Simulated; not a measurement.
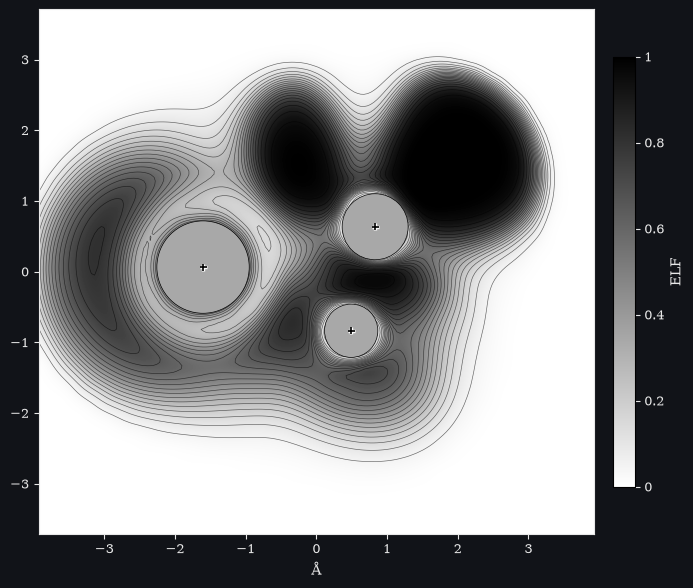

The electron localisation function on a plane through atoms (crosses mark nuclei in the plane; grey discs cover the cores).

These are results of isolated molecule in a Gaussian basis; Kohn-Sham density functional theory, functional PBE0, not measurements.

Candidates:
A. BrH$_{2}$MgNSi
B. CH$_{5}$BSb (charge +1)
C. C$_{2}$H$_{4}$AlO (charge −1)

> Which system is this?

Candidate B: CH$_{5}$BSb on the plane of atoms C1, Sb3 and B2, which holds C, B and Sb. C–B (1.51 Å): the ELF peaks at about 0.95 between the atoms (a covalent bond). C–Sb (2.28 Å): the ELF peaks at about 0.80 in the valence shell of C, 0.8 Å from its nucleus, and drops to about 0.20 between the two atoms.

Run times: 3 timed runs behind this (inputs of 6 to 8 atoms) needed 8.7 to 16 s of wall time each, on 1 to 2 threads of Intel Xeon at 2.5 GHz (Skylake/Cascade Lake). The hosts were shared, so the times are rough. The program was a development build.
